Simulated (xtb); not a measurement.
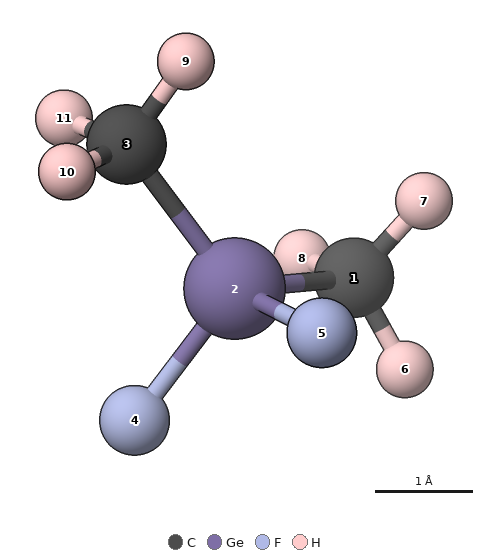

*The input geometry (ball-and-stick view, seen at a tilt; atoms are numbered from 1 in the order of the input). Sticks mark near contacts.*

Bond lengths as drawn: C–Ge 1.93 Å, C–H 1.09 Å and F–Ge 1.74 Å.

## C$_{2}$H$_{6}$F$_{2}$Ge: geometry relaxation (part 1 of 4)

System: C$_{2}$H$_{6}$F$_{2}$Ge, SMILES [CH3][Ge]([CH3])([F])[F].
Method: GFN2-xTB (xtb 6.7.1).

The geometry comes from this level: PBE0-D4/def2-TZVP.

## What the program printed
```
* xtb version 6.7.1
   ID    Z sym.   atoms
    1    6 C      1, 3
    2   32 Ge     2
    3    9 F      4, 5
    4    1 H      6-11

           -------------------------------------------------
          |                Calculation Setup                |
           -------------------------------------------------

          program call               : xtb --ohess vtight --parallel 1 -- struc.xyz
          coordinate file            : struc.xyz
          omp threads                :                     1

           -------------------------------------------------
          |                 G F N 2 - x T B                 |
           -------------------------------------------------

      * Hamiltonian:
        H0-scaling (s, p, d)           1.850000    2.230000    2.230000
        zeta-weighting                 0.500000
      * Dispersion:
        s8                             2.700000
        a1                             0.520000
        a2                             5.000000
        s9                             5.000000
      * Repulsion:
        kExp                           1.500000    1.000000
        rExp                           1.000000
      * Coulomb:
        alpha                          2.000000
        third order                    shell-resolved
        anisotropic                    true
        a3                             3.000000
        a5                             4.000000
        cn-shift                       1.200000
        cn-exp                         4.000000
        max-rad                        5.000000

          ...................................................
          :                      SETUP                      :
          :.................................................:
          :  # basis functions                  32          :
          :  # atomic orbitals                  31          :
          :  # shells                           17          :
          :  # electrons                        32          :
          :  max. iterations                   250          :
          :  Hamiltonian                  GFN2-xTB          :
          :  restarted?                      false          :
          :  GBSA solvation                  false          :
          :  PC potential                    false          :
          :  electronic temp.          300.0000000     K    :
          :  accuracy                    1.0000000          :
          :  -> integral cutoff          0.2500000E+02      :
          :  -> integral neglect         0.1000000E-07      :
          :  -> SCF convergence          0.1000000E-05 Eh   :
          :  -> wf. convergence          0.1000000E-03 e    :
          :  Broyden damping             0.4000000          :
          :  net charge                          0          :
          :  unpaired electrons                  0          :
          ...................................................

 iter      E             dE          RMSdq      gap      omega  full diag
   1    -18.5917694 -0.185918E+02  0.594E+00    8.04       0.0  T
   2    -18.4264937  0.165276E+00  0.808E+00    9.47       1.0  T
   3    -18.9339185 -0.507425E+00  0.265E+00    8.44       1.0  T
   4    -18.9418737 -0.795519E-02  0.431E-01    8.32       1.0  T
   5    -18.9428626 -0.988889E-03  0.501E-01    8.26       1.0  T
   6    -18.9429153 -0.526695E-04  0.216E-01    8.26       1.0  T
   7    -18.9434971 -0.581790E-03  0.424E-02    8.28       1.0  T
   8    -18.9434983 -0.126338E-05  0.136E-02    8.28       2.2  T
   9    -18.9434998 -0.147255E-05  0.211E-03    8.27      14.3  T
  10    -18.9434998 -0.339053E-08  0.368E-04    8.27      82.0  T
  11    -18.9434998 -0.309836E-09  0.266E-04    8.27     113.3  T

   *** convergence criteria satisfied after 11 iterations ***

         #    Occupation            Energy/Eh            Energy/eV
      -------------------------------------------------------------
         1        2.0000           -0.7953163             -21.6417
       ...           ...                  ...                  ...
        10        2.0000           -0.4929602             -13.4141
        11        2.0000           -0.4915517             -13.3758
        12        2.0000           -0.4900569             -13.3351
        13        2.0000           -0.4813333             -13.0977
        14        2.0000           -0.4749823             -12.9249
        15        2.0000           -0.4678598             -12.7311
        16        2.0000           -0.4349866             -11.8366 (HOMO)
        17                         -0.1309264              -3.5627 (LUMO)
        18                         -0.0706685              -1.9230
        19                         -0.0417805              -1.1369
        20                          0.0121818               0.3315
        21                          0.1032391               2.8093
       ...                                ...                  ...
        31                          1.0149540              27.6183
      -------------------------------------------------------------
                  HL-Gap            0.3040603 Eh            8.2739 eV
             Fermi-level           -0.2829565 Eh           -7.6996 eV

 SCC (total)                   0 d,  0 h,  0 min,  0.004 sec
 SCC setup                      ...        0 min,  0.000 sec (  1.481%)
 Dispersion                     ...        0 min,  0.000 sec (  0.810%)
 classical contributions        ...        0 min,  0.000 sec (  0.270%)
 integral evaluation            ...        0 min,  0.001 sec ( 17.136%)
 iterations                     ...        0 min,  0.002 sec ( 48.088%)
 molecular gradient             ...        0 min,  0.001 sec ( 30.492%)
 printout                       ...        0 min,  0.000 sec (  1.557%)

         :::::::::::::::::::::::::::::::::::::::::::::::::::::
         ::                     SUMMARY                     ::
         :::::::::::::::::::::::::::::::::::::::::::::::::::::
         :: total energy             -18.817382397263 Eh    ::
         :: gradient norm              0.024273193701 Eh/a0 ::
         :: HOMO-LUMO gap              8.273900608971 eV    ::
         ::.................................................::
         :: SCC energy               -18.943491528766 Eh    ::
         :: -> isotropic ES            0.021291841750 Eh    ::
         :: -> anisotropic ES          0.000510809130 Eh    ::
         :: -> anisotropic XC          0.003282184540 Eh    ::
         :: -> dispersion             -0.005289137348 Eh    ::
         :: repulsion energy           0.126109131503 Eh    ::
         :: add. restraining           0.000000000000 Eh    ::
         :: total charge               0.000000000000 e     ::
         :::::::::::::::::::::::::::::::::::::::::::::::::::::

      -----------------------------------------------------------
     |                   =====================                   |
     |                        A N C O P T                        |
     |                   =====================                   |
     |               Approximate Normal Coordinate               |
     |                Rational Function Optimizer                |
      -----------------------------------------------------------
      -----------------------------------------------------------
     |                   =====================                   |
     |                        A N C O P T                        |
     |                   =====================                   |
     |               Approximate Normal Coordinate               |
     |                Rational Function Optimizer                |
      -----------------------------------------------------------

          ...................................................
          :                      SETUP                      :
          :.................................................:
          :   optimization level         verytight          :
          :   max. optcycles                   220          :
          :   ANC micro-cycles                  20          :
          :   degrees of freedom                27          :
          :.................................................:
          :   RF solver                   davidson          :
          :   write xtbopt.log                true          :
          :   linear?                        false          :
          :   energy convergence         0.1000000E-06 Eh   :
          :   grad. convergence          0.2000000E-03 Eh/α :
          :   maxmium RF displ.          1.0000000          :
          :   Hlow (freq-cutoff)         0.1000000E-01      :
          :   Hmax (freq-cutoff)         5.0000000          :
          :   S6 in model hess.         20.0000000          :
          ...................................................

generating ANC from exact Hessian ...
Using Lindh-Hessian (1995)
 Shifting diagonal of input Hessian by    5.2179645317368146E-003
 Lowest  eigenvalues of input Hessian
    0.000000    0.000000    0.000000    0.000000    0.000000    0.000000
    0.010000    0.010821    0.011504    0.020261    0.022642    0.025080
    0.034589    0.034726    0.035874    0.044153    0.054304    0.098925
 Highest eigenvalues
    1.023127    1.076466    1.082107    1.085212    1.094214    1.170362

........................................................................
.............................. CYCLE    1 ..............................
........................................................................

 iter      E             dE          RMSdq      gap      omega  full diag
   1    -18.9434998 -0.189435E+02  0.165E-04    8.27       0.0  T
   2    -18.9434998  0.710898E-11  0.715E-05    8.27     421.9  T
   3    -18.9434998  0.790408E-10  0.129E-04    8.27     233.4  T
     SCC iter.                  ...        0 min,  0.001 sec
     gradient                   ...        0 min,  0.001 sec
 * total energy  :   -18.8173824 Eh     change       -0.9378098E-10 Eh
   gradient norm :     0.0242731 Eh/α   predicted     0.0000000E+00 (-100.00%)
   displ. norm   :     0.2909213 α      lambda       -0.3320911E-02
   maximum displ.:     0.1984355 α      in ANC's #7, #1, #10, ...

........................................................................
.............................. CYCLE    2 ..............................
........................................................................

 iter      E             dE          RMSdq      gap      omega  full diag
   1    -18.9435458 -0.189435E+02  0.766E-01    7.62       0.0  T
   2    -18.9434918  0.539693E-04  0.273E-01    7.64       1.0  T
   3    -18.9428860  0.605828E-03  0.403E-01    7.60       1.0  T
   4    -18.9436605 -0.774469E-03  0.373E-02    7.63       1.0  T
   5    -18.9436835 -0.229889E-04  0.804E-03    7.62       3.8  T
   6    -18.9436835 -0.171652E-07  0.149E-03    7.62      20.2  T
   7    -18.9436835 -0.310937E-09  0.347E-04    7.62      86.9  T
   8    -18.9436835 -0.901323E-11  0.116E-04    7.62     260.8  T
     SCC iter.                  ...        0 min,  0.001 sec
     gradient                   ...        0 min,  0.001 sec
 * total energy  :   -18.8194153 Eh     change       -0.2032948E-02 Eh
   gradient norm :     0.0128904 Eh/α   predicted    -0.1800988E-02 ( -11.41%)
   displ. norm   :     0.1735749 α      lambda       -0.8211328E-03
   maximum displ.:     0.1498355 α      in ANC's #1, #10, #18, ...

........................................................................
.............................. CYCLE    3 ..............................
........................................................................

 iter      E             dE          RMSdq      gap      omega  full diag
   1    -18.9430357 -0.189430E+02  0.338E-01    7.21       0.0  T
   2    -18.9430002  0.354864E-04  0.174E-01    7.23       1.0  T
   3    -18.9429816  0.186695E-04  0.165E-01    7.21       1.0  T
   4    -18.9430838 -0.102262E-03  0.635E-02    7.22       1.0  T
   5    -18.9431222 -0.384125E-04  0.834E-03    7.22       3.6  T
   6    -18.9431223 -0.696154E-07  0.811E-04    7.22      37.2  T
   7    -18.9431223 -0.111342E-08  0.245E-04    7.22     123.2  T
     SCC iter.                  ...        0 min,  0.001 sec
     gradient                   ...        0 min,  0.001 sec
 * total energy  :   -18.8199675 Eh     change       -0.5521629E-03 Eh
   gradient norm :     0.0054998 Eh/α   predicted    -0.4229375E-03 ( -23.40%)
   displ. norm   :     0.1272422 α      lambda       -0.2223435E-03
   maximum displ.:     0.1200565 α      in ANC's #1, #10, #12, ...

........................................................................
.............................. CYCLE    4 ..............................
........................................................................

 iter      E             dE          RMSdq      gap      omega  full diag
   1    -18.9424670 -0.189425E+02  0.208E-01    7.01       0.0  T
   2    -18.9424583  0.870955E-05  0.111E-01    7.02       1.0  T
   3    -18.9424733 -0.150038E-04  0.853E-02    7.01       1.0  T
   4    -18.9424781 -0.479718E-05  0.559E-02    7.02       1.0  T
   5    -18.9425075 -0.293270E-04  0.644E-03    7.02       4.7  T
   6    -18.9425075 -0.377272E-07  0.610E-04    7.02      49.4  T
   7    -18.9425075 -0.416733E-10  0.192E-04    7.02     157.0  T
     SCC iter.                  ...        0 min,  0.001 sec
     gradient                   ...        0 min,  0.001 sec
 * total energy  :   -18.8201076 Eh     change       -0.1400941E-03 Eh
   gradient norm :     0.0030338 Eh/α   predicted    -0.1129710E-03 ( -19.36%)
   displ. norm   :     0.0662177 α      lambda       -0.4777711E-04
   maximum displ.:     0.0642673 α      in ANC's #1, #7, #20, ...

........................................................................
.............................. CYCLE    5 ..............................
........................................................................

 iter      E             dE          RMSdq      gap      omega  full diag
   1    -18.9424845 -0.189425E+02  0.606E-02    6.97       0.0  T
   2    -18.9424852 -0.764084E-06  0.378E-02    6.97       1.0  T
   3    -18.9424886 -0.341468E-05  0.173E-02    6.97       1.7  T
   4    -18.9424857  0.290056E-05  0.254E-02    6.97       1.2  T
   5    -18.9424898 -0.404740E-05  0.484E-03    6.97       6.2  T
   6    -18.9424898 -0.112942E-07  0.246E-04    6.97     122.6  T
   7    -18.9424898 -0.146901E-09  0.889E-05    6.97     339.0  T
     SCC iter.                  ...        0 min,  0.001 sec
     gradient                   ...        0 min,  0.001 sec
 * total energy  :   -18.8201451 Eh     change       -0.3748261E-04 Eh
   gradient norm :     0.0021796 Eh/α   predicted    -0.2399216E-04 ( -35.99%)
   displ. norm   :     0.0597794 α      lambda       -0.3685841E-04
   maximum displ.:     0.0567546 α      in ANC's #1, #7, #10, ...

........................................................................
.............................. CYCLE    6 ..............................
........................................................................

 iter      E             dE          RMSdq      gap      omega  full diag
   1    -18.9426862 -0.189427E+02  0.637E-02    6.97       0.0  T
   2    -18.9426879 -0.171322E-05  0.383E-02    6.97       1.0  T
   3    -18.9426882 -0.244960E-06  0.225E-02    6.97       1.3  T
   4    -18.9426831  0.507376E-05  0.282E-02    6.97       1.1  T
   5    -18.9426889 -0.581158E-05  0.440E-03    6.97       6.9  T
   6    -18.9426889 -0.739156E-08  0.231E-04    6.97     130.6  T
   7    -18.9426889 -0.815881E-10  0.103E-04    6.97     293.0  T
     SCC iter.                  ...        0 min,  0.001 sec
     gradient                   ...        0 min,  0.001 sec
 * total energy  :   -18.8201727 Eh     change       -0.2764062E-04 Eh
   gradient norm :     0.0008247 Eh/α   predicted    -0.1849401E-04 ( -33.09%)
   displ. norm   :     0.0705518 α      lambda       -0.1614998E-04
   maximum displ.:     0.0667662 α      in ANC's #1, #10, #7, ...
```

Time and hardware: the xtb run behind this (11 atoms in its input) took 0.29 s (wall time) on one thread of Intel Xeon 6975P-C (Granite Rapids). Launch command: `xtb --ohess vtight --parallel 1 -- struc.xyz > out.txt`. The host was shared, so the time is rough.
